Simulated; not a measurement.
# One crystal, many levels of theory: Te2W (2H monolayer), part 2 of 2

Aim: the gap of Te2W (2H monolayer) at several levels of theory on one structure, with the time that each takes.

Density functionals, hybrids and G0W0, plane waves, PAW. Known limits of the many-body steps: finite bands, screening cutoff and k mesh; no spin-orbit coupling in G0W0; screening cutoff under 40 eV in some runs.

So far. Step 3 (PBEsol+SOC on the 6×6×1 mesh): Over mesh and listed points the gap is 0.915 eV, from k = (0.333, 0.333, 0.000) to k = (0.200, 0.200, 0.000). The least direct gap found is 1.023 eV, at k = (0.333, 0.333, 0.000). On the 6×6×1 mesh alone the same run gives 1.023 eV, so that mesh misses an edge of PBEsol+SOC: 1.023 − 0.915 = +0.108 eV.

## Step 5: G0W0@PBEsol, 9×9×1 mesh, 418 empty bands, screening to 70 eV

G0W0 replaces the xc potential by a self-energy built once from the orbitals of the start. Levels are corrected in the window of bands that the input names, at points of the mesh.

This step: G0W0 on PBEsol, plane waves, PAW.

input.yaml reads:

```yaml
crystal:
  lattice:
    - [3.4502284554, 0.0, 0.0]
    - [-1.7251142277, 2.9879854912, 0.0]
    - [0.0, 0.0, 30.5]
  atoms:
    - { symbol: W, position: [0.3333333333, 0.6666666667, 0.5] }
    - { symbol: Te, position: [0.6666666667, 0.3333333333, 0.5597793862] }
    - { symbol: Te, position: [0.6666666667, 0.3333333333, 0.4402206138] }
  periodic: [true, true, false]
kpoints:
  mp_grid: { grid: [9, 9, 1] }
hamiltonian:
  xc: pbesol
scf:
  occupations: { method: fixed }
  convergence: { dr2_threshold: 1.0e-10 }
gw:
  n_empty_bands: 418
  ecut_chi: 70.0
  qp_bands: [v2, c2]
  qp_kpoints: band_edges
  screening: { model: contour_deformation }
```

Run with:

```sh
$ dft run input.yaml --threads 3 --pin off --max-ram 92160MiB --backend cuda --events-out ev --progress --plain --runs-dir out --devices 1 --max-vram 13GiB
```

Numbers of over 12 decimals in the logs are rounded to 6 here.

Output:

```text
GPUs: using 1 of 1 available (devices: 1).
[...]
GPU FFT provider: cuFFT
GPU libraries: cuBLAS 13.8.2, cuFFT 12.4.0, cuSOLVER 12.3.4
Crystal: 3 atoms, lattice volume = 314.432 Å³
Basis set: ecut = 420 eV, 6089 PW (Γ)
Bands: 28, of which v1, the nominal top of the filled ones, is band 23 counted from 1 (22 counted from 0)
Symmetry: 12 space group operations
[...]
k-points: 12 of 81 (time reversal used)
[...]
10    25     -2.4564   -12.5132    -3.7048   -16.7803  0.7321    -1.8824    -1.8942  root
    11    22     -6.7118   -18.2767     1.9468   -16.0643  0.7081    -6.9808    -6.9774  root *
    11    23     -4.7152   -17.4145     0.2150   -17.1663  0.7221    -4.7484    -4.7484  root *
    11    24     -3.3578   -14.9762    -3.6109   -19.1802  0.7168    -2.7534    -2.7647  root *
    11    25     -2.7497   -12.4070    -3.6123   -16.5740  0.7351    -2.1845    -2.1951  root *
[key lines of the parts left out:]
SCF converged after 10 iterations
Free energy (F): -24059.766796 eV
Fermi energy:    -4.715231 eV
```

It took 76 s on 1 × NVIDIA H100 80GB HBM3 (shared by 6 runs) with 3 threads of AMD EPYC 7R13 (Zen 3), shared host; peak memory 2.2 GiB; 2.2 min of CPU time.

Numbers from this step:

```yaml
bands_summed: 441
plane_waves_in_the_screening_matrix: 443
g0w0_gap_over_the_corrected_points: 1.901 eV
k_of_the_valence_top: 0.3333, 0.3333, 0
k_of_the_conduction_bottom: 0.1111, 0.2222, 0
starting_gap_on_the_mesh: 1.357 eV
z_at_the_valence_top: 0.7221
z_at_the_conduction_bottom: 0.7322
least_direct_g0w0_gap_over_the_corrected_points: 1.984 eV
```

Over 11 of 12 irreducible mesh points the G0W0 gap is 1.901 eV, from k = (0.333, 0.333, 0.000) to k = (0.111, 0.222, 0.000). The PBEsol gap of this run on the mesh is 1.357 eV. Other states bound it: the two that bound the G0W0 gap lie 1.374 eV apart in PBEsol, so state for state the correction is 1.901 − 1.374 = +0.527 eV, while gap against gap it is 1.901 − 1.357 = +0.544 eV. The program's warnings for this run: eigensolver not converged.

## Step 6: The ladder

Each gap is the least one over the points named; times are wall times on shared hosts, not benchmarks. A G0W0 time includes the run's own self-consistent start. Runs with listed points see these and the mesh alone, so an edge that moves elsewhere is missed. Rows marked * are further runs, not shown as steps, whose inputs differ from the G0W0 step on the same start in the columns given; solver thresholds can differ too.

```csv
level,mesh,"files, cutoff","bands summed, screening",points,gap (eV),valence top,conduction bottom,least direct gap (eV),time
PBEsol,6×6×1,"soft_2 PAW, 420 eV",-,mesh and path,1.267,"(0.333, 0.333, 0.000)","(0.200, 0.200, 0.000)",1.356,6.1 s
PBEsol+SOC,6×6×1,"soft_2 PAW, 420 eV",-,mesh and listed points,0.915,"(0.333, 0.333, 0.000)","(0.200, 0.200, 0.000)",1.023,7 s
HSE06,6×6×1,"soft_2 PAW, 420 eV",-,mesh and listed points,1.701,"(0.333, 0.333, 0.000)","(0.200, 0.200, 0.000)",1.826,21 s
G0W0@PBEsol*,9×9×1,"soft_2 PAW, 420 eV","190, 38 eV",11 of 12 irreducible mesh points,1.878,"(0.333, 0.333, 0.000)","(0.111, 0.222, 0.000)",2.001,35 s
G0W0@PBEsol,9×9×1,"soft_2 PAW, 420 eV","441, 70 eV",11 of 12 irreducible mesh points,1.901,"(0.333, 0.333, 0.000)","(0.111, 0.222, 0.000)",1.984,76 s
```

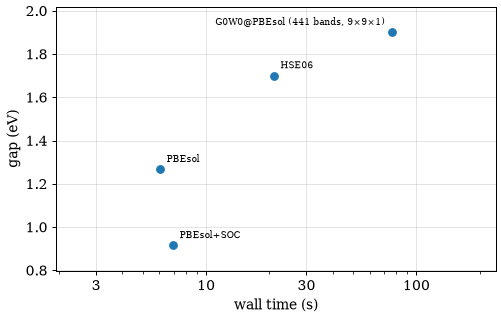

Gap against wall time for the runs shown as steps.

## Step 7: Summary of results

```yaml
pbesol_over_mesh_and_path: 1.267 eV
pbesol_soc_over_mesh_and_listed_points: 0.915 eV
hse06_over_mesh_and_listed_points: 1.701 eV
g0w0_pbesol_441_bands_9x9x1_over_11_of_12_irreducible_mesh_points: 1.901 eV
known_limits: finite bands, screening cutoff and k mesh; no spin-orbit coupling in G0W0; screening cutoff under 40 eV in some runs
```

The rows run from 0.915 eV (PBEsol+SOC) to 1.901 eV (G0W0@PBEsol (441 bands, 9×9×1)). They differ in mesh, bands and screening cutoff of G0W0 and the points over which the gap was sought as well as in level, so only pairs that share these are like for like. PBEsol+SOC against PBEsol: 0.915 − 1.267 = −0.352 eV, with the same mesh, set of files (read in its fully relativistic form for the spin-orbit run) and cutoff, and both edges at the same k points. The spin-orbit run sees mesh and listed points alone, so its gap is an upper bound: the coupling can move an edge off these points, the more so as this crystal has no centre of inversion, and the change over the zone, its sign included where it is small, is not known. HSE06 against PBEsol: 1.701 − 1.267 = +0.434 eV, with the same mesh, files and cutoff, and both edges at the same k points. G0W0@PBEsol (441 bands, 9×9×1) moves the gap of its own start on the mesh by 1.901 − 1.357 = +0.544 eV, with other states at the edges (they lie 1.374 eV apart at the start). Over mesh and path, PBEsol puts the conduction bottom at k = (0.200, 0.200, 0.000), where no G0W0 correction was computed. The G0W0 gap over the whole zone is therefore not known from this run; at its settings it can only be equal to or under the 1.901 eV found, and no correction is carried over from another point. For the start itself the gap is 1.267 eV over mesh and path and 1.357 eV on the mesh of the G0W0 run, in runs that differ in mesh (6×6×1 and 9×9×1). What spin-orbit coupling does to the G0W0 levels was not computed, so no sum with the G0W0 gap is formed. For G0W0@PBEsol: from 190 bands and 38 eV to 441 bands and 70 eV the gap moves by 1.901 − 1.878 = +0.023 eV; bands and screening cutoff rise together, so their parts are not told apart. Two runs can't test a law of convergence, so the limit is not known. For G0W0@PBEsol (441 bands, 9×9×1): the program's warnings for this run: eigensolver not converged. The G0W0 runs are scalar-relativistic. No pair of G0W0 runs that differ in the mesh alone is shown (9×9×1 is a supercell whose nearest images lie 31 Å apart), so the error from the mesh is not known here. G0W0 is shown with one set of atomic data (soft_2 PAW), so the error from the files is not known here. A screening cutoff under 40 eV is crude: G0W0@PBEsol with 190 bands at 38 eV.

[Paths, hosts, dates, memory and timing lines, banners, echoed tables and standing remarks are left out of the program output.]

[Logs are printed without paths, hosts, clocks, repeated set-up lines and the standing remarks that a program may print on its own settings, such as how far it seeks lower states.]

[Runs of the session that timed out or met a known fault of the program may be left out.]

[Cells called generated may have been cut or substituted from an entry of the Crystallography Open Database or the Materials Project.]

[Hosts, paths, dates, database ids (printed as entryN), source tags and the programs' standing remarks are cut or masked in the printed files.]
